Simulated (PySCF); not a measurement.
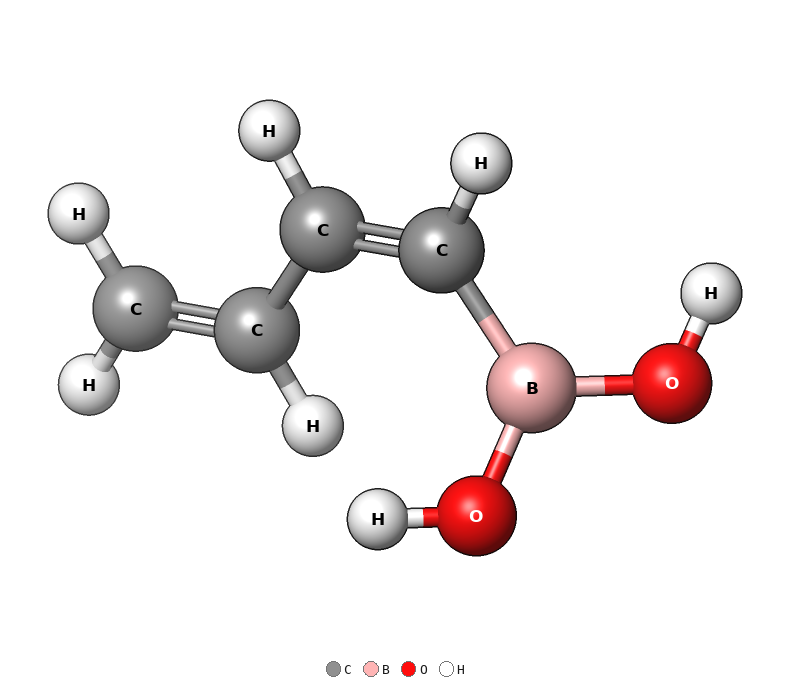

The computed structure is the end point of a GFN2-xTB optimisation. No frequency run is at hand to confirm it as a minimum.

Which formula does it have?

C₄H₇BO₂, 14 atoms: 4 carbon, 7 hydrogen, 1 boron and 2 oxygen.

How many bonds of each kind are drawn?

5 C–H, 3 C–C, 2 B–O, 2 O–H, 1 C–B.

What is the point group of this geometry?

C1.

More results for the same structure follow; atom numbers are the same in all pictures, views and colours differ.

Shape

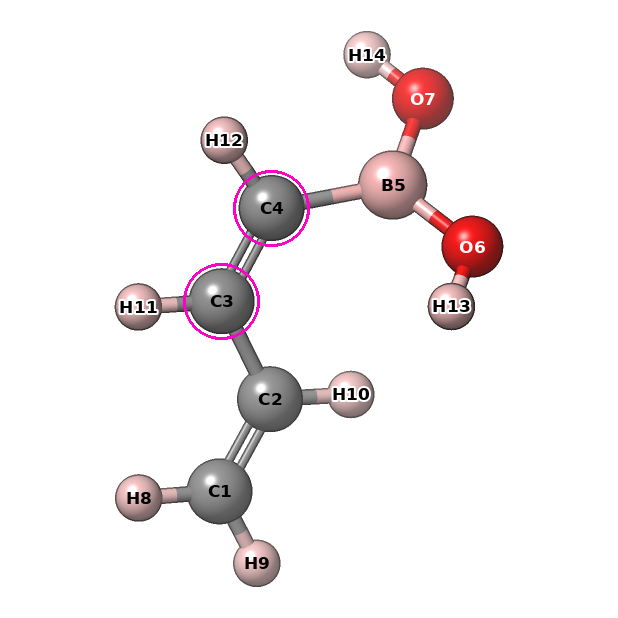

Depth is shown by fading: the farther an atom, the more it takes the colour of the background. Circles mark the stereogenic atoms. No frequency run is at hand to confirm it as a minimum.

What are the Cahn–Ingold–Prelog descriptors?

C3=C4: Z.

Spin–spin coupling

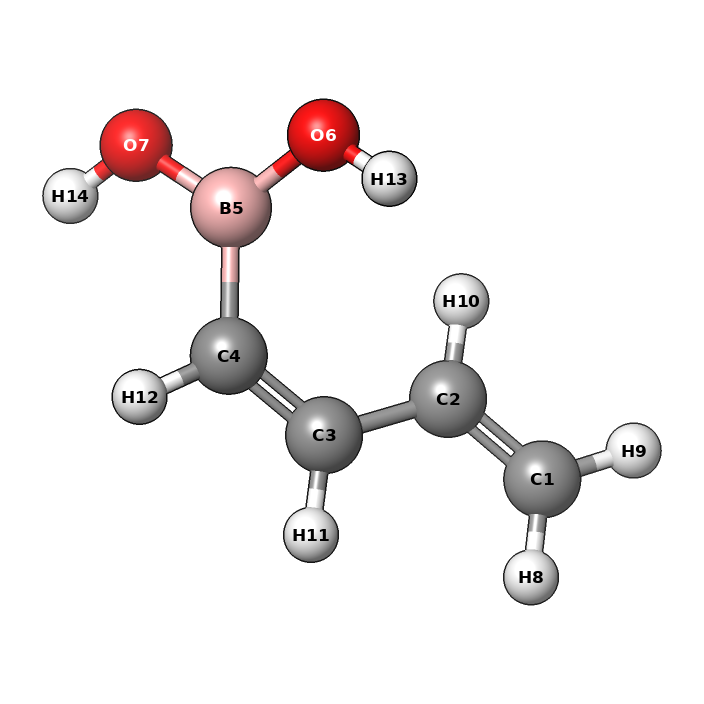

No frequency run is at hand to confirm it as a minimum. Properties computed with B3LYP/pcJ-1 indirect spin-spin coupling, non-relativistic, gas phase (PySCF 2.14.0). Isotopes: 11B, 13C, 1H, 17O.

Give the spin–spin coupling constants of these pairs, with the number of bonds between them: C4/B5, B5/O7, B5/O6, C3/B5, B5/H14, B5/H13, B5/H12, C2/B5, B5/H11.

```json
{"pair": "C4, B5", "bonds apart": "1", "J (Hz)": "78.5"}
{"pair": "B5, O7", "bonds apart": "1", "J (Hz)": "−18.9"}
{"pair": "B5, O6", "bonds apart": "1", "J (Hz)": "−18.5"}
{"pair": "C3, B5", "bonds apart": "2", "J (Hz)": "1.3"}
{"pair": "B5, H14", "bonds apart": "2", "J (Hz)": "1.0"}
{"pair": "B5, H13", "bonds apart": "2", "J (Hz)": "0.8"}
{"pair": "B5, H12", "bonds apart": "2", "J (Hz)": "1.3"}
{"pair": "C2, B5", "bonds apart": "3", "J (Hz)": "4.2"}
{"pair": "B5, H11", "bonds apart": "3", "J (Hz)": "10.6"}
```

Electronic properties

No frequency run is at hand to confirm it as a minimum. Method: B3LYP/pcJ-1, gas phase (PySCF 2.14.0).

What is the dipole moment?

2.80 D.

What is the HOMO energy (Kohn–Sham orbital)?

−6.81 eV.

What is the HOMO–LUMO gap?

5.30 eV.

Quadrupole coupling

No frequency run is at hand to confirm it as a minimum. Electric field gradients from the ground-state density, B3LYP/pcJ-1 (PySCF 2.14.0), non-relativistic apart from any core potentials.

Give the largest field-gradient component, the quadrupole coupling constant and the asymmetry for 11B at B5 (Q = 40.59 mb), 17O at O6 (Q = −25.6 mb), 17O at O7 (Q = −25.6 mb).

```json
{"atom": "B5", "V_zz (a.u.)": "0.316", "e²qQ/h (MHz)": "3.01", "η": "0.20"}
{"atom": "O6", "V_zz (a.u.)": "1.389", "e²qQ/h (MHz)": "−8.35", "η": "0.09"}
{"atom": "O7", "V_zz (a.u.)": "1.410", "e²qQ/h (MHz)": "−8.48", "η": "0.11"}
```

The geometry is semi-empirical. Around B such bond lengths and angles can be off by a tenth of an ångström or more and by several degrees, and values that hang on the shape move with them.

The B3LYP/pcJ-1 indirect spin-spin coupling run behind this (14 atoms in its input) took 43 s of wall time on one thread (processor not recorded).
